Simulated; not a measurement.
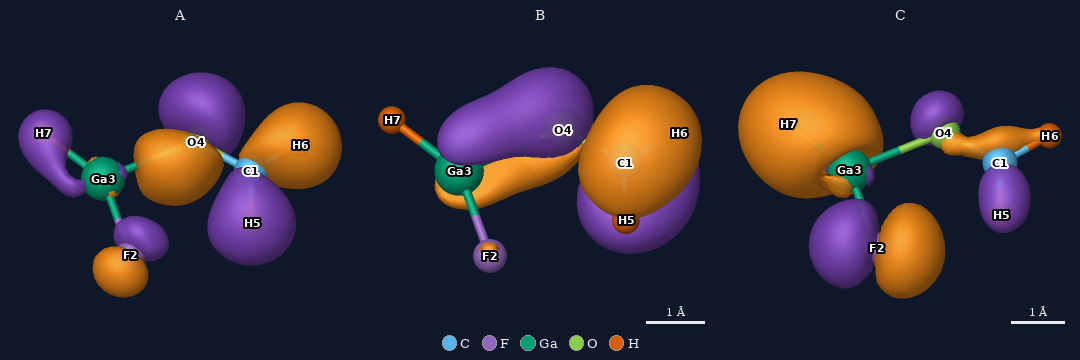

CH3FGaO (charge +1). Three frontier orbitals at ±0.1 Å⁻³ᐟ² (orange and purple are the two phases), in no order.

Geometry: r2SCAN-D4/def2-SVP.

All numbers below come from an electronic-structure code, isolated molecule in a Gaussian basis; Kohn-Sham density functional theory, functional PBE0.

```xyz
7

C    -0.3867   -0.9407   -0.8692
F     0.7995   -0.3554    1.7855
Ga   -0.2053    0.9525    1.3004
O    -0.7491    0.1557   -0.4331
H     0.3032   -1.5886   -0.2924
H    -0.7691   -1.2632   -1.8553
H    -0.7802    2.3167    1.6243
```

Question: Order the three orbitals by energy and name them.

Answer: C is the HOMO−1 (−16.37 eV). Its weight (Hirshfeld) is mainly on F2 (about 50 %), Ga3 (about 25 %) and H7 (about 20 %); it is symmetric in the molecular plane (an in-plane orbital: σ, lone-pair or in-plane π type). A is the HOMO (−15.31 eV). It lies mainly on O4 (about 50 %), C1 (about 15 %), H5 (about 10 %), H6 (about 10 %) and Ga3 (about 5 %); it is symmetric in the molecular plane (an in-plane orbital: σ, lone-pair or in-plane π type). B is the LUMO (−8.32 eV). It lies mainly on C1 (about 55 %), O4 (about 25 %) and Ga3 (about 10 %); it changes sign across the molecular plane (π type); π-bonding across Ga3–O4; π-antibonding (a node) across C1–O4.

Question: What is the HOMO–LUMO gap?

Answer: 6.99 eV between the orbital energies.

Run time: the run behind this (7 atoms in its input) took 5.4 s of wall time on 2 threads of Intel Xeon Platinum 8259CL (Skylake/Cascade Lake). Command: `dft run input.yaml --threads 2 --pin off --max-ram 4350MiB --events-out events.jsonl --progress --plain --runs-dir runs`. The host was shared with other jobs. The program was a development build.
